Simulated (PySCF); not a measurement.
**NMR shielding calculation, with input and output: C5H11F**

C5H11F (2-fluoro-2-methylbutane), SMILES CCC(C)(C)F, computed with GIAO WP04/aug-pcSseg-1 NMR shielding, non-relativistic, IEF-PCM chloroform (PySCF 2.14.0).

The geometry comes from this level: GFN2-xTB. It belongs to a series of runs on one base structure; here: solvent chloroform; WP04/aug-pcSseg-1; level_shift 0.3. Figures and captions count atoms from 1; the log counts them from 0 in places.

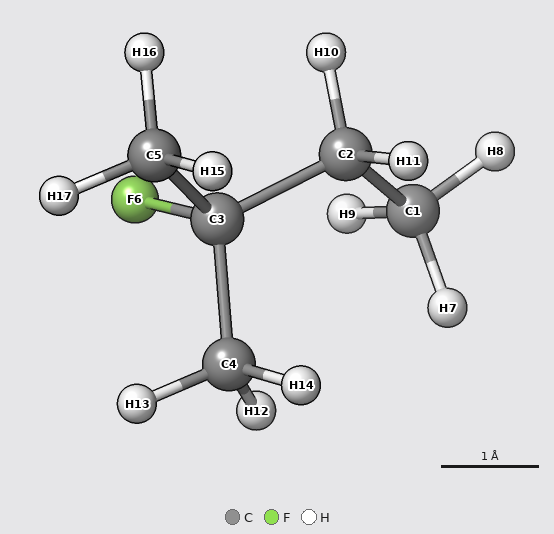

Figure 1. The structure (ball-and-stick view, seen at a tilt; atoms are numbered from 1 in the order of the input).

## Input file
```
{"job": {"kind": "nmr", "xc": "WP04", "basis": "aug-pcSseg-1", "solvent": "chloroform", "pop": false, "scf": {"level_shift": 0.3}}, "charge": 0, "multiplicity": 1}
C      1.919878    -0.737522     0.107101
C      0.833391     0.180150     0.657778
C     -0.362130     0.359045    -0.286071
C     -1.009844    -0.959427    -0.694297
C     -1.388907     1.315080     0.315296
F      0.118438     0.961516    -1.454641
H      1.578619    -1.768384     0.058979
H      2.796719    -0.699705     0.749275
H      2.210030    -0.415512    -0.890177
H      1.263239     1.168555     0.835033
H      0.463606    -0.203459     1.610028
H     -0.320123    -1.548583    -1.291711
H     -1.897137    -0.765393    -1.292218
H     -1.292861    -1.524604     0.188829
H     -1.827006     0.877954     1.207862
H     -0.915510     2.258761     0.575829
H     -2.177401     1.513557    -0.406805
```

The first line tells a small driver script what to run in PySCF; the rest is the geometry in Å.

Machine: 1 CPU thread, shared host.

Launch command:
```bash
OMP_NUM_THREADS=1 python <driver script> task.json out
```

## The program's output
```
final grid: 126736 points
cycle   1  E = -303.8651199076  dE =  2.217e-01  |g| = 8.014e-01  |ddm| = 7.422e+00
cycle   2  E = -303.8870761303  dE = -2.196e-02  |g| = 8.186e-01  |ddm| = 2.030e+00
cycle   3  E = -303.9717063432  dE = -8.463e-02  |g| = 1.619e-01  |ddm| = 6.006e-01
cycle   4  E = -303.9767113376  dE = -5.005e-03  |g| = 2.795e-02  |ddm| = 4.707e-01
cycle   5  E = -303.9768810325  dE = -1.697e-04  |g| = 6.657e-03  |ddm| = 2.216e-01
cycle   6  E = -303.9768880886  dE = -7.056e-06  |g| = 3.105e-03  |ddm| = 4.496e-02
cycle   7  E = -303.9768900412  dE = -1.953e-06  |g| = 6.364e-04  |ddm| = 1.009e-02
cycle   8  E = -303.9768901481  dE = -1.069e-07  |g| = 1.169e-04  |ddm| = 4.231e-03
cycle   9  E = -303.9768901572  dE = -9.111e-09  |g| = 4.245e-05  |ddm| = 1.578e-03
cycle  10  E = -303.9768901586  dE = -1.383e-09  |g| = 2.030e-05  |ddm| = 6.425e-04
cycle  11  E = -303.9768901589  dE = -2.638e-10  |g| = 6.815e-06  |ddm| = 2.725e-04
level shift removed, Fock matrix diagonalised once more
converged SCF energy = -303.9768901589

GIAO shielding tensors (ppm)
atom      isotropic    diamagn.    paramagn.     s11        s22        s33       span
  0 C      163.598     263.127     -99.529    155.274    162.183    173.337     18.063
  1 C      136.185     255.845    -119.660    124.164    127.132    157.260     33.096
  2 C       70.240     205.684    -135.444     40.324     42.036    128.359     88.035
  3 C      149.395     267.076    -117.681    132.977    142.476    172.731     39.754
  4 C      144.545     266.320    -121.775    128.050    130.996    174.590     46.540
  5 F      357.515     463.313    -105.797    325.073    345.836    401.637     76.564
  6 H       30.914      32.865      -1.951     26.515     30.208     36.018      9.503
  7 H       31.025      29.119       1.907     26.727     28.471     37.878     11.151
  8 H       30.723      33.455      -2.733     26.473     30.148     35.547      9.074
  9 H       30.120      31.550      -1.429     25.493     30.551     34.317      8.824
 10 H       30.404      31.624      -1.220     26.309     30.143     34.761      8.452
 11 H       30.295      33.843      -3.548     26.127     30.238     34.522      8.395
 12 H       30.563      31.191      -0.627     27.032     29.175     35.483      8.450
 13 H       30.939      31.169      -0.230     27.783     28.544     36.491      8.708
 14 H       30.738      31.821      -1.083     27.647     28.626     35.940      8.293
 15 H       30.512      33.838      -3.326     26.964     29.127     35.444      8.480
 16 H       30.463      32.791      -2.328     27.020     28.770     35.599      8.579
```

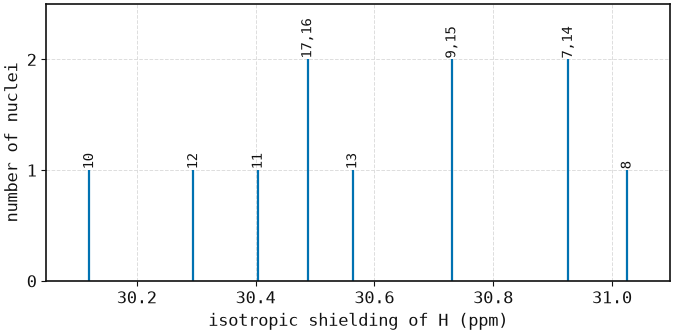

Figure 2. Isotropic shieldings of the hydrogen nuclei in this fixed geometry, labelled by atom number; shielding grows to the right, so chemical shift grows to the left. The least shielded is H10 (30.1 ppm), the most shielded H8 (31.0 ppm).

## Results in brief

- outcome: converged
- total energy: −303.976890 hartree
- HOMO: −9.99 eV
- LUMO: −0.92 eV
- dipole moment: 2.39 D
- isotropic shielding, C: 70.2 to 163.6 ppm
- isotropic shielding, F: 357.5 ppm
- isotropic shielding, H: 30.1 to 31.0 ppm
- wall time: 40 s
- peak memory: 1.1 GiB

## Notes

Settings chosen away from the usual ones: solvent chloroform; WP04/aug-pcSseg-1; level_shift 0.3.

Hardware used: one thread of Arm Neoverse V1. The machine was shared with other jobs.
